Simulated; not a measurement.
**CHBGe: density, localisation and related maps**

```xyz
4

C    -0.8070   -0.4894    0.0466
B    -0.4105    0.8204    0.0289
Ge    0.4979    0.1724    1.6132
H    -1.2026   -1.4933   -0.0704
```

Geometry: B3LYP-D3(BJ)/def2-SVP.

Computed with an electronic-structure code, isolated molecule in a Gaussian basis; Kohn-Sham density functional theory, functional PBE0.

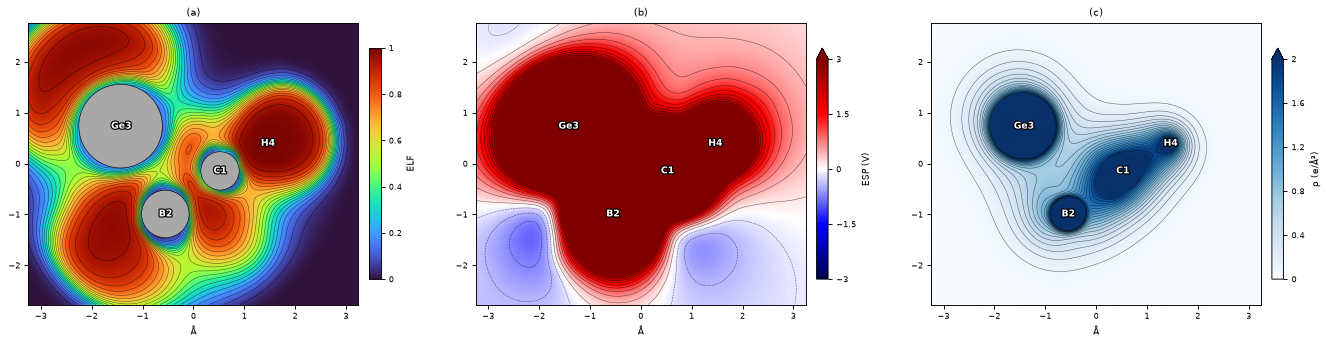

Figure 1. (a) electron localisation function; (b) molecular electrostatic potential; (c) total electron density on the molecular plane. Grey discs cover the atomic cores in the ELF map.

> What does the map show?

- Atoms in the plane: C, B, Ge and H.
- C–B (1.37 Å): ρ is about 1.8 e/Å³ halfway; the ELF peaks at about 0.90 between the atoms (localised, covalent bonding).
- Ge–B (1.94 Å): the density is about 0.73 e/Å³ at the midpoint; the ELF peaks at about 0.65 in the valence shell of B, 0.8 Å from its nucleus, and is about 0.45 at the midpoint.
- C–Ge (2.14 Å): ρ is about 0.64 e/Å³ halfway; the ELF peaks at about 0.80 in the valence shell of C, 0.7 Å from its nucleus, and is about 0.55 at the midpoint.
- C–H (1.09 Å): ρ at the midpoint is about 2.1 e/Å³; the ELF climbs to about 1 towards the hydrogen, as it does in any bond to H; an ordinary covalent bond to hydrogen.
- The ELF also peaks beside B2, away from the bonds: lone-pair regions.
- In this plane, outside the dense part of the molecule, the potential is most negative (−0.9 V) near Ge3.

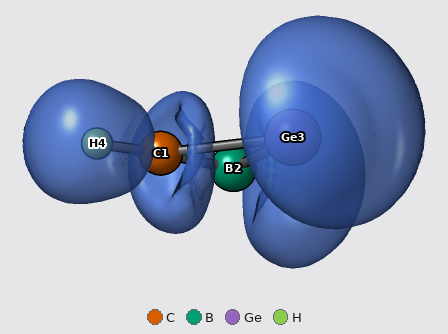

Figure 2. Isosurface of the ELF at 0.75 (blue), seen from one side. Only the valence region is drawn (cores and ρ < 0.01 e/Å³ removed).

> Describe the localisation domains.

At this value the surface marks out one region between bonded B–C atoms (shared pairs), one region around a hydrogen nucleus, one lobe on B, pointing away from the bonds (lone pairs) and one lobe on Ge, pointing away from the bonds (lone pairs).

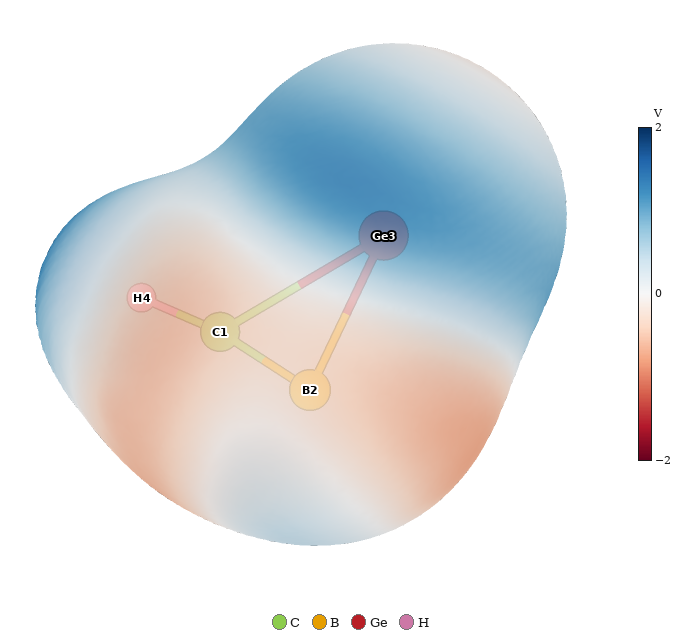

Figure 3. The molecular electrostatic potential painted on the density surface at 0.002 e/bohr³, seen at a tilt; red is negative and blue positive.

> Where is the surface potential most negative and most positive?

The most negative region (about −0.8 V, or −18 kcal/mol for a unit charge) lies over Ge3, the most positive (about +1.5 V, or +35 kcal/mol for a unit charge) over H4.

Time and hardware: the run behind this (4 atoms in its input) took 7.5 s on one thread of Intel Xeon at 2.5 GHz (Skylake/Cascade Lake). Command: `dft run input.yaml --threads 1 --pin off --max-ram 2610MiB --events-out events.jsonl --progress --plain --runs-dir runs`. The host was shared, and the program was a development build.
